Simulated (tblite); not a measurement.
Geometry relaxation, with input and output: B₂F₄

B₂F₄ (Diboron tetrafluoride), SMILES FB(F)B(F)F, computed with GFN2-xTB geometry optimisation, gas phase (tblite 0.8.0).

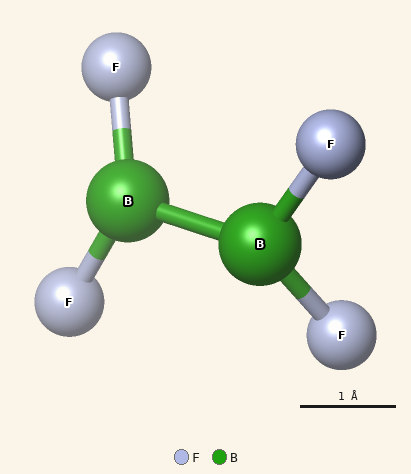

The structure as given in the input (ball-and-stick view, seen at an oblique angle).

Input:
```
{"job": {"xc": "GFN2-xTB", "basis": "xTB", "kind": "relax"}, "charge": 0, "multiplicity": 1}
F     -1.468500     1.250300     0.270700
B     -0.880800     0.014200    -0.078200
F     -1.402300    -1.282500     0.364900
B      0.769400     0.123900    -0.394300
F      1.512700     1.023900     0.499200
F      1.482000    -1.122000    -0.707200
```

The first line tells a small driver script what to run in tblite; the rest is the geometry in Å.

Hardware: 1 CPU thread, shared host.

Command:
```bash
OMP_NUM_THREADS=1 python <driver script> task.json out
```

Log:
```
step      E/eV     max force
  0    -585.14856    4.240
  1    -586.09486    2.869
  2    -586.36646    4.094
  3    -586.60915    0.995
  4    -586.68896    0.671
  5    -586.75005    0.870
  6    -586.77279    0.648
  7    -586.84332    0.476
  8    -586.86021    0.332
  9    -586.87172    0.296
 10    -586.88024    0.363
 11    -586.89202    0.398
 12    -586.90120    0.289
 13    -586.90658    0.264
 14    -586.90906    0.184
 15    -586.91093    0.136
 16    -586.91187    0.078
 17    -586.91214    0.037
 18    -586.91223    0.025
 19    -586.91229    0.025
 20    -586.91235    0.028
 21    -586.91239    0.019
 22    -586.91242    0.019
 23    -586.91246    0.026
 24    -586.91253    0.035
 25    -586.91269    0.059
 26    -586.91302    0.084
 27    -586.91350    0.088
 28    -586.91387    0.065
 29    -586.91418    0.058
 30    -586.91446    0.054
 31    -586.91463    0.053
 32    -586.91485    0.045
 33    -586.91512    0.054
 34    -586.91562    0.068
 35    -586.91685    0.086
 36    -586.91699    0.325
 37    -586.91878    0.395
 38    -586.92388    0.178
 39    -586.92221    0.357
 40    -586.92634    0.117
 41    -586.92688    0.271
 42    -586.92864    0.088
 43    -586.92952    0.068
 44    -586.92982    0.077
 45    -586.92995    0.045
 46    -586.93005    0.034
 47    -586.93030    0.030
 48    -586.93061    0.046
 49    -586.93089    0.090
 50    -586.93119    0.076
 51    -586.93142    0.050
 52    -586.93152    0.019
 53    -586.93154    0.017
 54    -586.93155    0.007
 55    -586.93156    0.001
```

Trajectory as extended XYZ (Å, eV, eV/Å), 12 frames, from step=0 to step=55:
```
6
Properties=species:S:1:pos:R:3:forces:R:3 step=0 energy=-585.14856
F    -1.4685    1.2503    0.2707    0.4230  -3.2840  -0.5770
B    -0.8808    0.0142   -0.0782   -1.4270   0.0860   1.6630
F    -1.4023   -1.2825    0.3649    0.8760   3.8500  -1.1210
B     0.7694    0.1239   -0.3943    3.1950  -1.8290   2.1040
F     1.5127    1.0239    0.4992   -1.6830  -2.4610  -2.7460
F     1.4820   -1.1220   -0.7072   -1.3830   3.6380   0.6780
6
Properties=species:S:1:pos:R:3:forces:R:3 step=5 energy=-586.75005
F    -1.5275    1.0999    0.2608   -0.3240   0.0510  -0.1060
B    -0.8299    0.0264   -0.0291   -0.6510   0.0000   0.3590
F    -1.4223   -1.0943    0.3236   -0.3650  -0.0730  -0.0590
B     0.7883    0.0314   -0.2710    0.8500  -0.1410   0.1180
F     1.5042    0.9310    0.3735    0.3080   0.0650  -0.1480
F     1.4997   -0.9864   -0.7028    0.1820   0.0970  -0.1630
6
Properties=species:S:1:pos:R:3:forces:R:3 step=10 energy=-586.88024
F    -1.6205    1.0921    0.2259    0.2070  -0.1280  -0.1480
B    -0.8712    0.0199    0.0607    0.1920  -0.1230   0.1320
F    -1.5370   -1.0921    0.3009   -0.0240   0.0460  -0.0780
B     0.8570    0.0016   -0.1980   -0.1180   0.0160   0.1260
F     1.6147    0.9467    0.3214    0.0270  -0.0330  -0.0850
F     1.5694   -0.9602   -0.7558   -0.2830   0.2220   0.0520
6
Properties=species:S:1:pos:R:3:forces:R:3 step=15 energy=-586.91093
F    -1.5851    1.0767    0.1779   -0.0190   0.0620  -0.0120
B    -0.8482   -0.0107    0.1140   -0.0150   0.0340  -0.0110
F    -1.5639   -1.1016    0.2779    0.0270  -0.0600   0.0080
B     0.8492    0.0110   -0.1418    0.0210  -0.0260   0.0710
F     1.6440    0.9610    0.2995   -0.0120   0.0880   0.0390
F     1.5165   -0.9285   -0.7725   -0.0020  -0.0980  -0.0940
6
Properties=species:S:1:pos:R:3:forces:R:3 step=20 energy=-586.91235
F    -1.5844    1.0801    0.1728   -0.0050  -0.0160  -0.0120
B    -0.8480   -0.0092    0.1167   -0.0090   0.0010   0.0070
F    -1.5590   -1.1049    0.2774    0.0120   0.0170   0.0060
B     0.8517    0.0071   -0.1331    0.0210  -0.0030  -0.0070
F     1.6419    0.9659    0.3014   -0.0040  -0.0230   0.0020
F     1.5103   -0.9310   -0.7802   -0.0150   0.0230   0.0040
6
Properties=species:S:1:pos:R:3:forces:R:3 step=25 energy=-586.91269
F    -1.5909    1.0772    0.1592   -0.0050   0.0250  -0.0010
B    -0.8470   -0.0070    0.1229    0.0210  -0.0020  -0.0350
F    -1.5544   -1.1038    0.2835   -0.0130  -0.0340   0.0260
B     0.8532    0.0073   -0.1292   -0.0530   0.0230   0.0120
F     1.6479    0.9595    0.3079    0.0310   0.0200   0.0260
F     1.5036   -0.9252   -0.7892    0.0180  -0.0310  -0.0280
6
Properties=species:S:1:pos:R:3:forces:R:3 step=30 energy=-586.91446
F    -1.6236    1.0678    0.0996    0.0280   0.0000  -0.0100
B    -0.8471    0.0059    0.1167   -0.0310  -0.0150  -0.0010
F    -1.5204   -1.1031    0.3403   -0.0090   0.0150   0.0180
B     0.8516    0.0216   -0.1324    0.0340  -0.0420   0.0000
F     1.6765    0.9185    0.3641   -0.0240  -0.0120  -0.0090
F     1.4755   -0.9027   -0.8333    0.0030   0.0540   0.0020
6
Properties=species:S:1:pos:R:3:forces:R:3 step=35 energy=-586.91685
F    -1.6435    1.0495   -0.0059    0.0270  -0.0490  -0.0030
B    -0.8511    0.0068    0.1228    0.0700  -0.0060   0.0480
F    -1.5031   -1.0943    0.4331   -0.0330   0.0610   0.0070
B     0.8547    0.0233   -0.1150   -0.0370   0.0430  -0.0540
F     1.7088    0.8595    0.4351   -0.0760  -0.0090   0.0390
F     1.4467   -0.8368   -0.9149    0.0490  -0.0400  -0.0370
6
Properties=species:S:1:pos:R:3:forces:R:3 step=40 energy=-586.92634
F    -1.6443    0.9982   -0.1728    0.0670  -0.0530   0.0280
B    -0.8446   -0.0045    0.1324   -0.0620   0.0850  -0.0520
F    -1.5004   -1.0410    0.6043   -0.0210  -0.0350   0.0490
B     0.8524    0.0143   -0.1179    0.0940   0.0680  -0.0120
F     1.7119    0.7495    0.5587   -0.0910  -0.0650  -0.0210
F     1.4374   -0.7085   -1.0496    0.0130  -0.0010   0.0080
6
Properties=species:S:1:pos:R:3:forces:R:3 step=45 energy=-586.92995
F    -1.6425    0.9790   -0.2273    0.0010  -0.0210   0.0020
B    -0.8470   -0.0111    0.1188   -0.0260   0.0050  -0.0120
F    -1.4968   -1.0035    0.6891    0.0190   0.0190  -0.0080
B     0.8509    0.0066   -0.1392    0.0270  -0.0090   0.0170
F     1.6865    0.6906    0.6142    0.0000  -0.0240  -0.0270
F     1.4614   -0.6537   -1.1006   -0.0210   0.0290   0.0270
6
Properties=species:S:1:pos:R:3:forces:R:3 step=50 energy=-586.93119
F    -1.6607    0.9364   -0.3079    0.0420  -0.0450   0.0090
B    -0.8479   -0.0089    0.1180    0.0010   0.0760  -0.0060
F    -1.4805   -0.9632    0.7635   -0.0340  -0.0400   0.0210
B     0.8519    0.0068   -0.1318   -0.0080   0.0440  -0.0150
F     1.7053    0.6202    0.6602   -0.0140  -0.0110   0.0110
F     1.4444   -0.5833   -1.1470    0.0130  -0.0240  -0.0190
6
Properties=species:S:1:pos:R:3:forces:R:3 step=55 energy=-586.93156
F    -1.6640    0.9192   -0.3351    0.0010  -0.0010   0.0000
B    -0.8473   -0.0069    0.1197   -0.0010  -0.0010   0.0000
F    -1.4766   -0.9479    0.7905    0.0000   0.0010   0.0000
B     0.8514    0.0099   -0.1345    0.0010   0.0000  -0.0010
F     1.7068    0.5931    0.6777   -0.0010   0.0000   0.0000
F     1.4420   -0.5595   -1.1633    0.0000   0.0010   0.0010
```

Key numbers:

```tsv
quantity	value
outcome	converged
total energy	−586.9316 eV
peak memory	0.18 GiB
```

Run time: the GFN2-xTB geometry optimisation behind this (6 atoms in its input) took 0.13 s (wall time) on one thread of Intel Xeon Platinum 8488C. The machine was shared with other jobs, which can slow a run.
